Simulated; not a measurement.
## Simulated STM of W(100)-(2x1)-O, hollow site

Wanted: filled- and empty-state images of W(100)-(2x1)-O, hollow site.

Method: plane-wave DFT, PBE, built-in PAW, in the first sound run; inputs show where later runs differ.

## Step 1: The starting structure

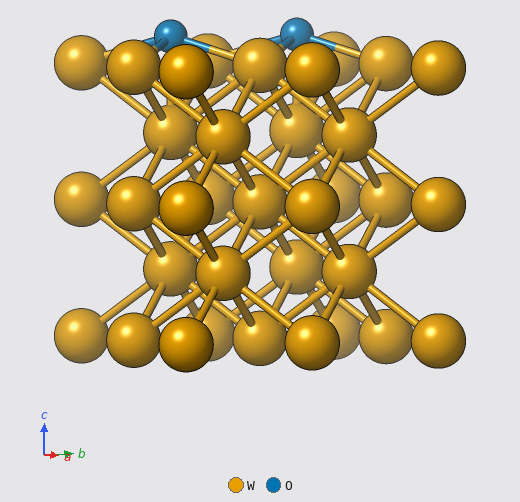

Start, viewed from the side, with the c axis up; tungsten orange, oxygen blue. 1×2×1 cells are drawn. Some periodic images of atoms are drawn too.

The cell holds 11 atoms: 10 W and 1 O. Cell: a = 6.320 Å, b = 3.160 Å, c = 23.963 Å, α = 90.0°, β = 90.0°, γ = 90.0°. Vacuum lies along c.

## Step 2: Relaxing the slab

The structure is relaxed first, because levels and dipoles at a surface follow the positions of the outer atoms.

The input, input.yaml:

```yaml
crystal:
  lattice:
    - [6.32, 0.0, 0.0]
    - [0.0, 3.16, 0.0]
    - [0.0, 0.0, 23.9630676481]
  atoms:
    - { symbol: W, position: [0.0, 0.0, 0.3547125153] }
    - { symbol: W, position: [0.5, 0.0, 0.3547125153] }
    - { symbol: W, position: [0.25, 0.5, 0.4206473123] }
    - { symbol: W, position: [0.75, 0.5, 0.4206473123] }
    - { symbol: W, position: [0.0, 0.0, 0.4865821092] }
    - { symbol: W, position: [0.5, 0.0, 0.4865821092] }
    - { symbol: W, position: [0.25, 0.5, 0.5525169062] }
    - { symbol: W, position: [0.75, 0.5, 0.5525169062] }
    - { symbol: W, position: [0.0, 0.0, 0.6184517032] }
    - { symbol: W, position: [0.5, 0.0, 0.6184517032] }
    - { symbol: O, position: [0.25, 0.5, 0.6452874847] }
kpoints:
  mp_grid: { grid: [5, 9, 1] }
hamiltonian:
  xc: pbe
scf:
  occupations: { method: fermi_dirac, width: 0.1 }
  convergence: { dr2_threshold: 1.0e-08 }
efield:
  axis: 3
  dipole_correction: true
  ramp_position: 0.97
  ramp_width: 0.06
relax:
  f_tol: 0.015
  max_steps: 90
  constraints: [{ sites: [0, 1, 2, 3] }]
output:
  write_potential: true
  write_density: true
  volumetric_format: npy
```

Launch:

```console
$ dft run input.yaml --threads 4 --pin off --max-ram 6144MiB --backend cpu --events-out ev --progress --plain --runs-dir out
```

Numbers of over 12 decimals in the logs are rounded to 6 here.

Log:

```text
Engine: dft, aarch64-unknown-linux-gnu
Pseudopotentials: kind: paw
Pseudopotential: W, paw, valence charge 14, recommended cutoff 420 eV (normal), W.paw
Pseudopotential: O, paw, valence charge 6, recommended cutoff 420 eV (normal), O.paw
Functional definition: PBE
  parameter kappa = 0.804
  parameter beta = 0.066725
  exchange = pbe_x(kappa = kappa, mu = beta*pi^2/3)
  correlation = pbe_c(beta = beta)
Crystal: 11 atoms, lattice volume = 478.571 Å³
Basis set: ecut = 420 eV, 9371 PW (Γ), exchange–correlation on 90×48×324 points (8 copies of the dense FFT grid, shifted against one another)
Bands: 88, of which v1, the nominal top of the filled ones, is band 73 counted from 1 (72 counted from 0)
Symmetry: 4 space group operations
Space group: Pmm2 (ITA 25), of the structure as read, at distance tolerance 7.8e-5 Å
k-points: 15 of 45
Non-local potential: W, projectors of the file, l = 0: 3, l = 1: 2, l = 2: 2, l = 3: 1
Non-local potential: O, projectors of the file, l = 0: 2, l = 1: 2, l = 2: 1
PAW form: soft (Blöchl's): semilocal exchange-correlation on the pseudo side does not see the compensation charge
PAW one-centre angular grid: W, 590 points (default); XC on 64 Gauss nodes
PAW one-centre angular grid: O, 110 points (default); XC on 64 Gauss nodes
Initial density: superposition of atomic densities (neutral atoms: chi_scale 0, normalization atom), corrected by the library's trained network
Initial wavefunctions: pseudopotential atomic-orbital guess
Functional: x = pbe(κ = 0.804, μ = 0.219515), c = pbe(β = 0.066725)
SCF iter   1: F=—  HF=-104406.221023 eV  |F-HF|=—  |Δ(HF+E_count)|=         —  Δρ=6.00e-3  dr2=5.88e-1  ethr=1.77e-3  p=0.011 e·Å  D=4.03e-3 V/Å  ΔV_dip=-0.10 eV  dr2_dipole=1.70e-1  V_vac-E_F(+/−)=4.15/4.25 eV  ⟨swp⟩=9.3  Hψ=6566  notcnv=0
efield: sawtooth ramp at fractional position 0.9700 (set: `efield.ramp_position`, or a place that a band, a saddle search or an elastic batch's reference lends), width 0.0600; the density the first Hamiltonian is built on has a dipole p = 0.011 e·Å; the dipole correction subtracts the counter field D = 4.03e-3 V/Å, which shifts the + side's vacuum level by -0.10 eV against the − side's; the planar-averaged density in the ramp window peaks in size at 2.0e-5 e/Å³
preconditioner: auto → LDOS  [metal: Δε(μ)=0.038 eV  Ē_g=5.162 eV  σ=0.100 eV  W_gap=0.10  n_scr=86 (ndim 8)  ℏωp=13.8 eV  f_vac=0.573  D(μ)=9.29/eV (n_scr^D=40)  β→1.0]
SCF iter   2: F=—  HF=-104406.206576 eV  |F-HF|=—  |Δ(HF+E_count)|=   1.44e-2  Δρ=3.97e-3  dr2=1.93e-1  ethr=4.03e-4  p=0.055 e·Å  D=2.08e-2 V/Å  ΔV_dip=-0.50 eV  dr2_dipole=2.54e-3  V_vac-E_F(+/−)=3.75/4.25 eV  ⟨swp⟩=2.7  Hψ=2264  notcnv=0
SCF iter   3: F=—  HF=-104406.184303 eV  |F-HF|=—  |Δ(HF+E_count)|=   2.23e-2  Δρ=1.17e-3  dr2=1.81e-2  ethr=1.32e-4  p=0.052 e·Å  D=1.97e-2 V/Å  ΔV_dip=-0.47 eV  dr2_dipole=4.23e-4  V_vac-E_F(+/−)=3.79/4.26 eV  ⟨swp⟩=2.1  Hψ=2014  notcnv=0
SCF iter   4: F=—  HF=-104406.182731 eV  |F-HF|=—  |Δ(HF+E_count)|=   1.57e-3  Δρ=2.47e-4  dr2=4.73e-4  ethr=1.24e-5  p=0.057 e·Å  D=2.15e-2 V/Å  ΔV_dip=-0.52 eV  dr2_dipole=7.23e-6  V_vac-E_F(+/−)=3.74/4.26 eV  ⟨swp⟩=2.2  Hψ=1802  notcnv=0
SCF iter   5: F=—  HF=-104406.182818 eV  |F-HF|=—  |Δ(HF+E_count)|=   8.67e-5  Δρ=9.64e-5  dr2=6.43e-5  ethr=3.24e-7  p=0.059 e·Å  D=2.23e-2 V/Å  ΔV_dip=-0.53 eV  dr2_dipole=4.11e-7  V_vac-E_F(+/−)=3.72/4.25 eV  ⟨swp⟩=3.7  Hψ=2905  notcnv=0
SCF iter   6: F=—  HF=-104406.182819 eV  |F-HF|=—  |Δ(HF+E_count)|=   1.37e-6  Δρ=4.30e-5  dr2=1.74e-5  ethr=4.41e-8  p=0.060 e·Å  D=2.27e-2 V/Å  ΔV_dip=-0.54 eV  dr2_dipole=2.09e-7  V_vac-E_F(+/−)=3.71/4.26 eV  ⟨swp⟩=2.4  Hψ=2270  notcnv=0
SCF iter   7: F=—  HF=-104406.182825 eV  |F-HF|=—  |Δ(HF+E_count)|=   5.77e-6  Δρ=1.06e-5  dr2=9.41e-7  ethr=1.19e-8  p=0.060 e·Å  D=2.28e-2 V/Å  ΔV_dip=-0.55 eV  dr2_dipole=1.34e-9  V_vac-E_F(+/−)=3.71/4.26 eV  ⟨swp⟩=2.7  Hψ=2507  notcnv=0
SCF iter   8: F=—  HF=-104406.183205 eV  |F-HF|=—  |Δ(HF+E_count)|=   3.80e-4  Δρ=3.79e-6  dr2=1.83e-7  ethr=6.45e-10  p=0.060 e·Å  D=2.28e-2 V/Å  ΔV_dip=-0.55 eV  dr2_dipole=8.93e-9  V_vac-E_F(+/−)=3.71/4.26 eV  ⟨swp⟩=2.3  Hψ=1885  notcnv=0
SCF iter   9: F=—  HF=-104406.183205 eV  |F-HF|=—  |Δ(HF+E_count)|=   1.14e-7  Δρ=1.23e-6  dr2=1.58e-8  ethr=1.26e-10  p=0.060 e·Å  D=2.29e-2 V/Å  ΔV_dip=-0.55 eV  dr2_dipole=1.96e-9  V_vac-E_F(+/−)=3.71/4.26 eV  ⟨swp⟩=2.3  Hψ=1858  notcnv=0
SCF iter  10: F=-104406.183205 eV  HF=-104406.183205 eV  |F-HF|=1.22e-9  |Δ(HF+E_count)|=   2.07e-8  Δρ=5.59e-7  dr2=4.55e-9  ethr=6.85e-12  p=0.060 e·Å  D=2.29e-2 V/Å  ΔV_dip=-0.55 eV  dr2_dipole=1.50e-10  V_vac-E_F(+/−)=3.71/4.26 eV  ⟨swp⟩=11.5  Hψ=9865  notcnv=0
SCF 1 converged in 10 iterations: F = -104406.183205 eV  dr2 = 4.55e-9
  greatest PAW one-centre occupation: 1.000 electrons in one spin orbital (limit 2), on the W atom at site 1 (counted from 0), in its partial waves of l = 0
relax step   1: F+E_penalty+E_count = -104406.18320519 eV  Δ(F+E_penalty+E_count) = +0.000e0 eV  max|allowed force component| = 1.397e0 eV/Å  Δτ_max = 0.0000 Å  (10 SCF iters, accepted)
Initial density: handed on by an earlier stage of this run
Initial wavefunctions: those handed on with the density
SCF iter   1: F=—  HF=-104406.154498 eV  |F-HF|=—  |Δ(HF+E_count)|=         —  Δρ=1.11e-2  dr2=6.36e0  ethr=3.10e-3  p=0.060 e·Å  D=2.29e-2 V/Å  ΔV_dip=-0.55 eV  dr2_dipole=2.30e0  V_vac-E_F(+/−)=3.76/4.31 eV  ⟨swp⟩=5.5  Hψ=3464  notcnv=0
efield: sawtooth ramp at fractional position 0.9700 (set: `efield.ramp_position`, or a place that a band, a saddle search or an elastic batch's reference lends), width 0.0600; the density the first Hamiltonian is built on has a dipole p = 0.060 e·Å; the dipole correction subtracts the counter field D = 2.29e-2 V/Å, which shifts the + side's vacuum level by -0.55 eV against the − side's; the planar-averaged density in the ramp window peaks in size at 1.1e-6 e/Å³
preconditioner: auto → LDOS  [metal: Δε(μ)=0.018 eV  Ē_g=5.188 eV  σ=0.100 eV  W_gap=0.04  n_scr=86 (ndim 8)  ℏωp=13.8 eV  f_vac=0.576  D(μ)=10.99/eV (n_scr^D=52)  β→1.0]
SCF iter   2: F=—  HF=-104406.010345 eV  |F-HF|=—  |Δ(HF+E_count)|=   1.44e-1  Δρ=2.69e-3  dr2=5.89e-2  ethr=3.10e-3  p=0.048 e·Å  D=1.83e-2 V/Å  ΔV_dip=-0.44 eV  dr2_dipole=2.04e-3  V_vac-E_F(+/−)=3.82/4.26 eV  ⟨swp⟩=2.0  Hψ=1674  notcnv=0
SCF iter   3: F=—  HF=-104406.000102 eV  |F-HF|=—  |Δ(HF+E_count)|=   1.02e-2  Δρ=1.68e-3  dr2=3.93e-2  ethr=4.03e-5  p=0.044 e·Å  D=1.66e-2 V/Å  ΔV_dip=-0.40 eV  dr2_dipole=1.48e-3  V_vac-E_F(+/−)=3.86/4.26 eV  ⟨swp⟩=3.1  Hψ=2987  notcnv=0
[...]
relax step   6: F+E_penalty+E_count = -104406.28995886 eV  Δ(F+E_penalty+E_count) = -2.597e-2 eV  max|allowed force component| = 2.970e-1 eV/Å  Δτ_max = 0.1492 Å  (10 SCF iters, accepted)
[...]
relax step   7: F+E_penalty+E_count = -104406.23871337 eV  Δ(F+E_penalty+E_count) = +5.125e-2 eV  max|allowed force component| = 9.182e-1 eV/Å  Δτ_max = 0.1093 Å  (10 SCF iters, rejected (line search))
[...]
relax step   8: F+E_penalty+E_count = -104406.30302902 eV  Δ(F+E_penalty+E_count) = -1.307e-2 eV  max|allowed force component| = 1.307e-1 eV/Å  Δτ_max = 0.0533 Å  (10 SCF iters, accepted)
[...]
relax step   9: F+E_penalty+E_count = -104406.30368584 eV  Δ(F+E_penalty+E_count) = -6.568e-4 eV  max|allowed force component| = 9.505e-2 eV/Å  Δτ_max = 0.0375 Å  (9 SCF iters, accepted)
SCF iter   1: F=—  HF=-104406.306315 eV  |F-HF|=—  |Δ(HF+E_count)|=         —  Δρ=1.06e-3  dr2=1.54e-2  ethr=5.57e-5  p=0.016 e·Å  D=6.10e-3 V/Å  ΔV_dip=-0.15 eV  dr2_dipole=5.52e-3  V_vac-E_F(+/−)=4.07/4.22 eV  ⟨swp⟩=2.0  Hψ=2360  notcnv=0
efield: sawtooth ramp at fractional position 0.9700 (set: `efield.ramp_position`, or a place that a band, a saddle search or an elastic batch's reference lends), width 0.0600; the density the first Hamiltonian is built on has a dipole p = 0.016 e·Å; the dipole correction subtracts the counter field D = 6.10e-3 V/Å, which shifts the + side's vacuum level by -0.15 eV against the − side's; the planar-averaged density in the ramp window peaks in size at 2.7e-6 e/Å³
preconditioner: auto → LDOS  [metal: Δε(μ)=0.020 eV  Ē_g=5.109 eV  σ=0.100 eV  W_gap=0.05  n_scr=86 (ndim 8)  ℏωp=13.8 eV  f_vac=0.571  D(μ)=9.43/eV (n_scr^D=40)  β→1.0]
SCF iter   2: F=—  HF=-104406.305705 eV  |F-HF|=—  |Δ(HF+E_count)|=   6.10e-4  Δρ=5.98e-4  dr2=3.08e-3  ethr=1.05e-5  p=0.018 e·Å  D=6.73e-3 V/Å  ΔV_dip=-0.16 eV  dr2_dipole=2.46e-8  V_vac-E_F(+/−)=4.07/4.23 eV  ⟨swp⟩=2.1  Hψ=2035  notcnv=0
SCF iter   3: F=—  HF=-104406.305219 eV  |F-HF|=—  |Δ(HF+E_count)|=   4.86e-4  Δρ=2.37e-4  dr2=6.88e-4  ethr=2.11e-6  p=0.018 e·Å  D=6.79e-3 V/Å  ΔV_dip=-0.16 eV  dr2_dipole=6.78e-6  V_vac-E_F(+/−)=4.07/4.23 eV  ⟨swp⟩=3.0  Hψ=2803  notcnv=0
SCF iter   4: F=—  HF=-104406.305069 eV  |F-HF|=—  |Δ(HF+E_count)|=   1.50e-4  Δρ=5.51e-5  dr2=3.33e-5  ethr=4.71e-7  p=0.018 e·Å  D=6.83e-3 V/Å  ΔV_dip=-0.16 eV  dr2_dipole=3.87e-6  V_vac-E_F(+/−)=4.07/4.23 eV  ⟨swp⟩=2.1  Hψ=1866  notcnv=0
SCF iter   5: F=—  HF=-104406.304973 eV  |F-HF|=—  |Δ(HF+E_count)|=   9.60e-5  Δρ=1.27e-5  dr2=1.44e-6  ethr=2.28e-8  p=0.018 e·Å  D=6.87e-3 V/Å  ΔV_dip=-0.16 eV  dr2_dipole=2.98e-7  V_vac-E_F(+/−)=4.06/4.23 eV  ⟨swp⟩=2.2  Hψ=2291  notcnv=0
SCF iter   6: F=—  HF=-104406.305361 eV  |F-HF|=—  |Δ(HF+E_count)|=   3.88e-4  Δρ=5.33e-6  dr2=3.37e-7  ethr=9.86e-10  p=0.018 e·Å  D=6.89e-3 V/Å  ΔV_dip=-0.17 eV  dr2_dipole=5.90e-8  V_vac-E_F(+/−)=4.06/4.23 eV  ⟨swp⟩=3.6  Hψ=2677  notcnv=0
SCF iter   7: F=—  HF=-104406.305361 eV  |F-HF|=—  |Δ(HF+E_count)|=   9.31e-8  Δρ=2.43e-6  dr2=4.18e-8  ethr=2.31e-10  p=0.018 e·Å  D=6.91e-3 V/Å  ΔV_dip=-0.17 eV  dr2_dipole=4.06e-11  V_vac-E_F(+/−)=4.06/4.23 eV  ⟨swp⟩=2.5  Hψ=2123  notcnv=0
SCF iter   8: F=-104406.305361 eV  HF=-104406.305361 eV  |F-HF|=1.78e-8  |Δ(HF+E_count)|=   6.85e-9  Δρ=9.65e-7  dr2=6.09e-9  ethr=6.85e-12  p=0.018 e·Å  D=6.91e-3 V/Å  ΔV_dip=-0.17 eV  dr2_dipole=1.29e-11  V_vac-E_F(+/−)=4.06/4.23 eV  ⟨swp⟩=11.7  Hψ=10374  notcnv=0
SCF 10 converged in 8 iterations: F = -104406.305361 eV  dr2 = 6.09e-9
relax step  10: F+E_penalty+E_count = -104406.30536124 eV  Δ(F+E_penalty+E_count) = -1.675e-3 eV  max|allowed force component| = 1.452e-2 eV/Å  Δτ_max = 0.0195 Å  (8 SCF iters, accepted)
NSCF: frozen V_eff on 15 k-points
the band table was solved once a step of the walk had ended and its energy, with any forces and stress, was formed, with the checks that follow a solve (6103 applications of the Hamiltonian). They found nothing against the state; the energy, forces and stress were not computed again (output.eigenvalues in the input reference)
WARN: The output density's exchange-correlation potential varies sharply where the density is thin. Do not read a vacuum level from v_tot or v_xc, or from such a field of the output density. On a cell that repeats whose density bears no net charge and no dipole along the vacuum's axis use v_es (v_loc + v_h of the components); under efield.dipole_correction with no amplitude use v_es + v_field, which holds any externa [...]
SCF converged after 8 iterations
Free energy (F): -104406.305361 eV
Harris-Foulkes:  -104406.305361 eV  (|F-HF|=1.78e-8)
Internal energy: -104405.990664 eV  (E = F + TS)
E sigma→0 (E₀):  -104406.148013 eV
Entropy (-TS):   -0.314697 eV (-28.609 meV/atom)
Fermi energy:    5.020266 eV
Dipole field:    D = 0.006911 V/Å  (p = 0.018278 e·Å, saw-weighted, corrected)
Work function:   Φ+ = 4.0641 eV   Φ− = 4.2297 eV
Levels:          The Fermi level and band energies are counted from a zero that moves with the ramp; work functions are not
--- Per-component energies (eV) ---
  E_band       = -3289.919376
  E_kinetic    = 4651.410435
  E_local      = -174427.033148  (includes V_loc(G=0)·N_el)
  E_nonlocal   = 62.426832
  E_hartree    = 85085.659055
  E_xc         = -2728.726350
  E_vxc        = -2462.979563  (∫ρ·V_xc dr)
  E_paw        = -85782.989337  (= ΣΔE_a)
  E_vpaw       = -1285.207141  (= ΣTr[D̂ρ^β])
  E_aug_tail   = 0.001777  (compensation charges beyond the density's cutoff)
  E_efield     = 0.000063  (sawtooth field / dipole correction)
  E_vefield    = 0.154699  (∫n·V_field dr)
  E_ewald      = 68733.260009
  E_smearing   = -0.314697  (= −TS)
  E_closure    = 0.000000  (closes the sum)
  Σ components = -104406.305361   (vs F -104406.305361, Δ=0.00e0)
--- Forces (eV/Å), atoms counted from 1 ---
  atom   1  W     -0.08117345     0.00000000     1.37332751
  atom   2  W      0.08117345     0.00000000     1.37332751
  atom   3  W     -0.00000000     0.00000000    -1.19863045
  atom   4  W     -0.00000000     0.00000000    -1.55113326
  atom   5  W     -0.00235848     0.00000000     0.00565170
  atom   6  W      0.00235848     0.00000000     0.00565170
  atom   7  W     -0.00000000     0.00000000    -0.00261911
  atom   8  W      0.00000000     0.00000000     0.00548079
  atom   9  W     -0.01451521     0.00000000    -0.00229869
  atom  10  W      0.01451521     0.00000000    -0.00229869
  atom  11  O     -0.00000000     0.00000000    -0.00640104
  max |Σ_I F_I| component: 5.80e-5 eV/Å
--- Band table (eV; the first three rows and the last of 15) ---
  k-point 0: bands = [... 69 lower, 4.3287, 4.5016, 4.5314, 4.7283, 5.0062, 5.0791, 5.1924, 5.3990, ... 11 higher]
  k-point 1: bands = [... 69 lower, 4.4514, 4.5500, 4.6563, 4.7916, 4.8999, 5.1022, 5.1333, 5.3616, ... 11 higher]
  k-point 2: bands = [... 69 lower, 4.1876, 4.2470, 4.6166, 4.8095, 5.0939, 5.2266, 5.6079, 5.6440, ... 11 higher]
  k-point 14: bands = [... 69 lower, 4.1239, 4.7143, 5.0356, 5.3295, 5.7126, 5.8149, 5.9391, 6.0155, ... 11 higher]
--- Relaxed structure (10 steps of the walk, 8 accepted, 0 SCFs on fresh bases) ---
  F+E_penalty+E_count = -104406.30536124 eV   max|allowed force component| = 1.452e-2 eV/Å
  atoms:
    - { symbol: W, position: [0.0, 0.0, 0.3547125153] }
    - { symbol: W, position: [0.500000, 0.0, 0.3547125153] }
    - { symbol: W, position: [0.250000, 0.500000, 0.4206473123] }
    - { symbol: W, position: [0.75, 0.500000, 0.4206473123] }
    - { symbol: W, position: [0.00236454, 0.0, 0.487648] }
    - { symbol: W, position: [0.497635, 0.0, 0.487648] }
    - { symbol: W, position: [0.250000, 0.500000, 0.553874] }
    - { symbol: W, position: [0.75, 0.500000, 0.553939] }
    - { symbol: W, position: [-0.028837, 0.0, 0.619410] }
    - { symbol: W, position: [0.528837, 0.0, 0.619410] }
    - { symbol: O, position: [0.250000, 0.500000, 0.641594] }
```

The job ended after 3.7 min (4 threads of Arm Neoverse V1, shared host; peak memory 1.3 GiB; 15 min of CPU time).

Step by step:

| step | energy less that of the first step (eV) | largest force component (eV/Å) |
| --- | --- | --- |
| 1 | 0.0000 | 1.3969 |
| 2 | 0.1905 | 2.6790 |
| 3 | -0.0792 | 0.1340 |
| 4 | -0.0805 | 0.0226 |
| 5 | -0.0808 | 0.0300 |
| 6 | -0.1068 | 0.2970 |
| 7 | -0.0555 | 0.9182 |
| 8 | -0.1198 | 0.1307 |
| 9 | -0.1205 | 0.0950 |
| 10 | -0.1222 | 0.0145 |

Relaxation steps 2, 7 were tried and not accepted.

Forces are held to the 4 operations that the run works with; a distortion that breaks them can't arise in this run.

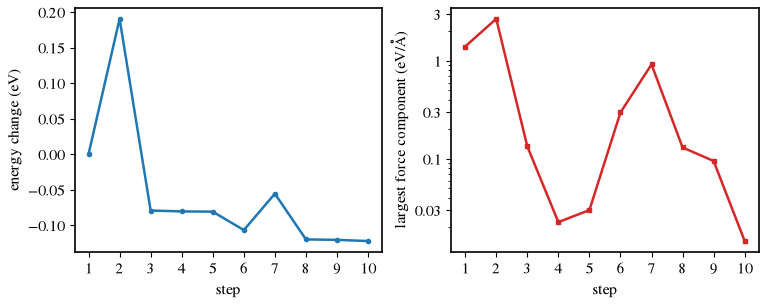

Energy and largest force along the relaxation.

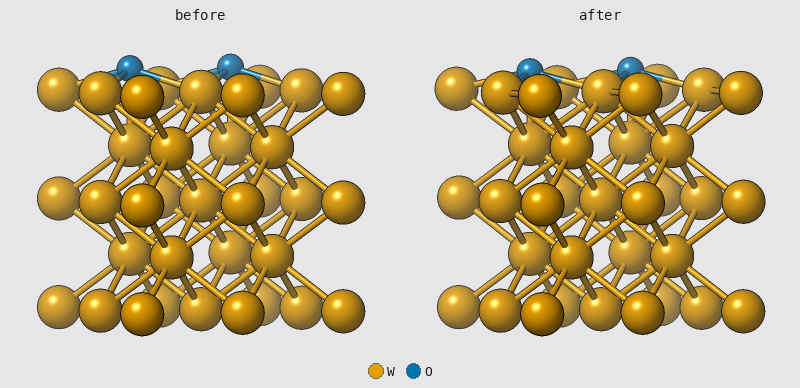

The structure before and after the relaxation, drawn at the same scale.

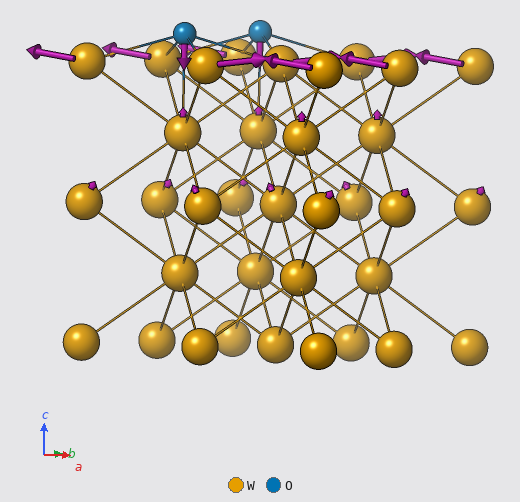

Displacements in the relaxation, exaggerated; the longest in the cell stands for 0.18 Å. 1×2×1 cells are drawn. Some periodic images of atoms are drawn too.

The atoms that moved most (Å):

| atom | dx | dy | dz | length |
| --- | --- | --- | --- | --- |
| W9 | -0.182 | 0.000 | 0.023 | 0.184 |
| W10 | 0.182 | 0.000 | 0.023 | 0.184 |
| O11 | 0.000 | 0.000 | -0.088 | 0.088 |
| W8 | 0.000 | 0.000 | 0.034 | 0.034 |
| W7 | 0.000 | 0.000 | 0.033 | 0.033 |
| W5 | 0.015 | 0.000 | 0.026 | 0.030 |
| W6 | -0.015 | 0.000 | 0.026 | 0.030 |

The relaxed structure:

```cif
data_structure
_symmetry_space_group_name_H-M 'P 1'
_symmetry_Int_Tables_number 1
_cell_length_a 6.3200
_cell_length_b 3.1600
_cell_length_c 23.9631
_cell_angle_alpha 90.000
_cell_angle_beta 90.000
_cell_angle_gamma 90.000
_cell_volume 478.57
loop_
_atom_site_label
_atom_site_type_symbol
_atom_site_fract_x
_atom_site_fract_y
_atom_site_fract_z
_atom_site_occupancy
W1 W 0.00000 0.00000 0.35471 1
W2 W 0.50000 0.00000 0.35471 1
W3 W 0.25000 0.50000 0.42065 1
W4 W 0.75000 0.50000 0.42065 1
W5 W 0.00236 0.00000 0.48765 1
W6 W 0.49764 0.00000 0.48765 1
W7 W 0.25000 0.50000 0.55387 1
W8 W 0.75000 0.50000 0.55394 1
W9 W 0.97116 0.00000 0.61941 1
W10 W 0.52884 0.00000 0.61941 1
O11 O 0.25000 0.50000 0.64159 1
```

This step gave:

```yaml
energy_at_zero_smearing: -104406.1480 eV
work_function_upper_face: 4.064 eV
work_function_lower_face: 4.230 eV
dipole_along_the_normal: 0.01828 e·Å
step_between_the_vacuum_levels: -0.1656 eV
```

The relaxation took 10 steps and lowered the energy by 0.12 eV; the largest force on the free atoms ends at 0.015 eV/Å.

The work function of the upper face is 4.06 eV.

[end of part 1 of 3]

[Logs are printed without paths, hosts, clocks, repeated set-up lines and the standing remarks that a program may print on its own settings, such as how far it seeks lower states.]

[Hosts, paths, dates, database ids (printed as entryN), source tags and the programs' standing remarks are cut or masked in the printed files.]
